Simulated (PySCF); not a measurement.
**C$_{3}$H$_{5}$O (SMILES C=C(C)[O-]) (charge −1): density, localisation and related maps**

Input file:

```
{"job": {"kind": "sp", "xc": "wB97X", "basis": "ma-def2-TZVP", "d3": "d3bj", "grid": 2}, "charge": -1, "multiplicity": 1}
C     -1.186295     0.386290    -0.053592
C     -0.090634    -0.099051     0.649255
C      1.263122    -0.091267    -0.079484
O     -0.068465    -0.553251     1.830042
H     -1.090888     0.756772    -1.078746
H     -2.175098     0.405071     0.417089
H      1.985135     0.504761     0.505285
H      1.659385    -1.120873    -0.119649
H      1.212445     0.312589    -1.104624
```

Launched as:

```sh
OMP_NUM_THREADS=1 python redox_run.py task.json out
```

Geometry: PBE0-D3(BJ)/ma-def2-SVP.

All numbers below come from DFT single point, gas phase, functional wB97X in PySCF 2.14.0, density-fitted response routines.

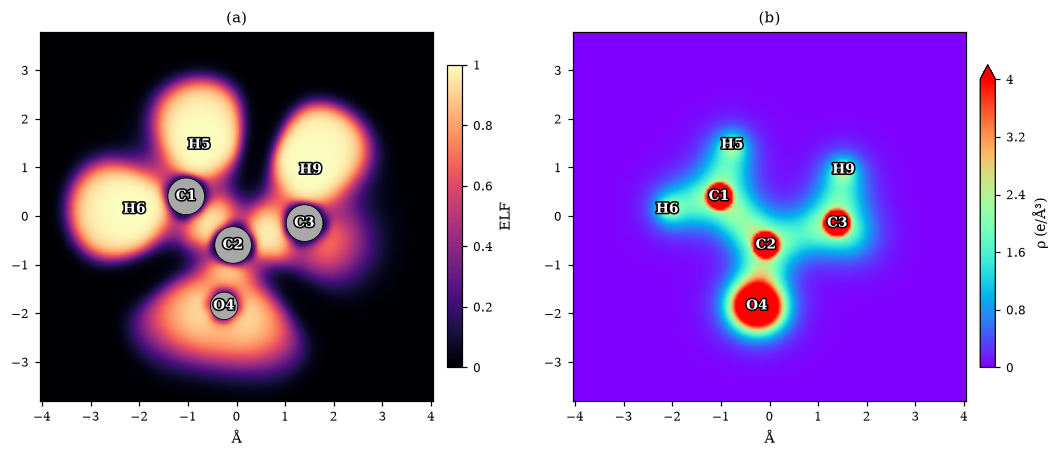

Figure 1. (a) ELF; (b) electron density on the plane of atoms C1, C2 and O4. Grey discs cover the atomic cores in the ELF map.

**What do the fields say about this system?**

- The plane passes through C, O and H nuclei.
- C–O (1.27 Å): ρ is about 2.9 e/Å³ halfway; the ELF peaks at about 0.85 between the atoms: a polar covalent bond.
- C–C (1.39 Å): ρ at the midpoint is about 2.1 e/Å³; the ELF peaks at about 0.95 between the atoms (localised, covalent bonding).
- C–H (1.09 Å): the density is about 1.9 e/Å³ at the midpoint; the ELF climbs to about 1 towards the hydrogen, as it does in any bond to H; a covalent bond by its length.
- C–C (1.54 Å): the density is about 1.7 e/Å³ at the midpoint; the ELF peaks at about 0.95 between the atoms; a shared electron pair.
- The ELF also peaks beside O4, away from the bonds: lone-pair regions.

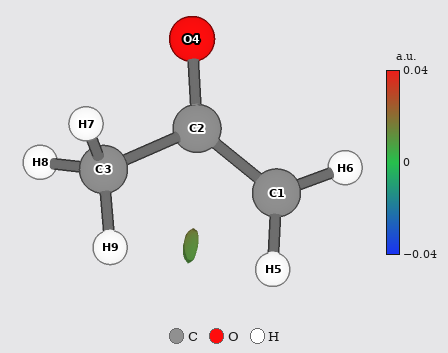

Figure 2. Non-covalent interaction (NCI) plot: the surface where the reduced density gradient is 0.6, for densities under 0.05 a.u., coloured by sign(λ₂)ρ; seen at a tilt.

**Identify the weak interactions.**

Near H9, H5 and C1: mostly steric crowding (olive to red).

The PySCF run behind this (9 atoms in its input) took 7.8 s of wall time on one thread of Arm Neoverse V1, with a peak memory of 0.59 GiB. The host was shared, so the time is rough.
